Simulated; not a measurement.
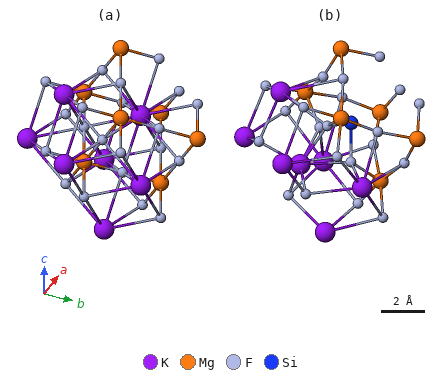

Left: perfect KMgF3. Right: the same region with a pair of point defects, after relaxing the atoms in a supercell of 40 sites. The picture is a ball-and-stick view of the atoms within 5.0 Å of one point, seen from a free direction.

Level of theory: DFT, PBEsol, PAW, plane waves. (plane-wave cutoff 420 eV; k-point mesh 1 × 1 × 1; mesh shifted by (0.25, 0.25, 0.25); no spin polarisation) Fermi-Dirac smearing of 0.01 eV. The axes drawn are those of the host's conventional cell.

What kind of defect was made?

A potassium atom is replaced by silicon and a magnesium atom is replaced by potassium, the two sites 3.5 Å apart.

The charge state of the cell is 0.

What does the relaxation do around it?

In the host the K atom has 12 F at 2.82 Å; the Si atom ends with 3 F at 1.81 to 1.84 Å. In the host the Mg atom has 6 F at 2.00 Å; the K atom ends with 6 F at 2.22 to 2.43 Å. Of the host's atoms, a fluorine atom moves furthest from its site, by 0.80 Å. The Si atom itself moves about 0.57 Å from where it was put, the exact value depending on how a shift of the host is counted. The K atom itself moves about 0.23 Å from where it was put, the exact value depending on how a shift of the host is counted.

Limits of the set-up: the periodic images lie only 8.0 Å apart, so the values are limited by the cell's size.

Cost: the run behind this (40 atoms in its input, 3 SCF iterations) took 11 s of wall time on one NVIDIA GB300 GPU, with 8 threads of Arm Neoverse V2. Launch command: `dft run in.yaml --threads 8 --pin off --max-ram 118750MiB --runs-dir r --events-out ev --progress --plain --backend cuda --devices 0,`. The machine was shared, so the time is rough. The program was a development build.
